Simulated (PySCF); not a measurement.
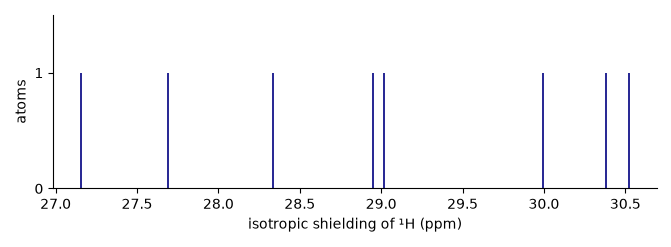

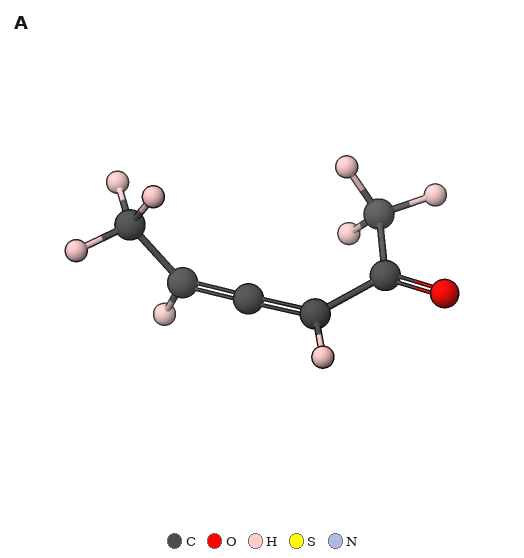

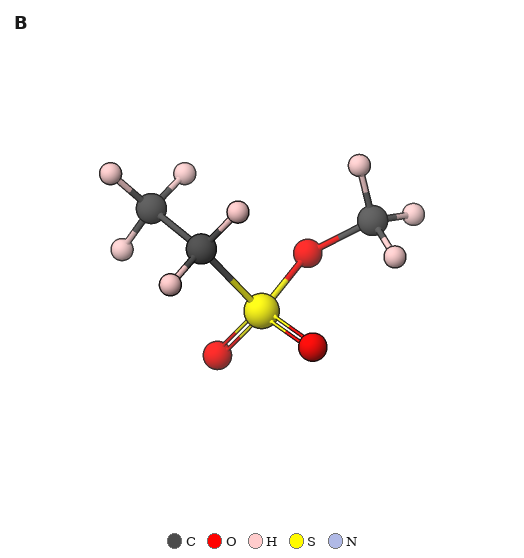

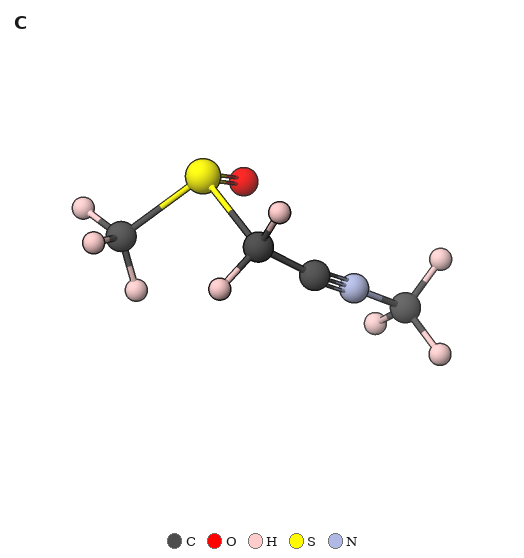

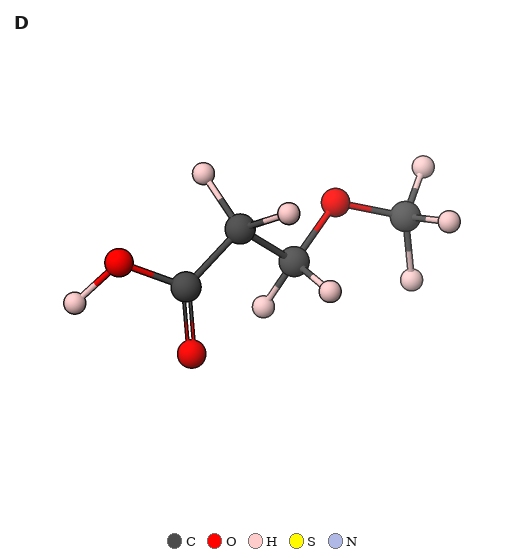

The sticks are computed shieldings of one of the molecules, for one fixed geometry (GFN2-xTB) with near-equal lines merged to their mean. Low shielding means a high chemical shift. Method: GIAO PBE0/pcSseg-1 NMR shielding, non-relativistic, gas phase (PySCF 2.14.0).

Which molecule gives this pattern?

B, `CCS(=O)(=O)OC`. Its 8 H atoms give lines at 27.15, 27.69, 28.34, 28.95, 29.02, 29.99, 30.38, 30.52 ppm.

Timing: 4 timed runs behind this (PBE0/pcSseg-1 NMR shielding; inputs of 15 atoms) took 13 to 22 s of wall time each, on one thread (processor not recorded).
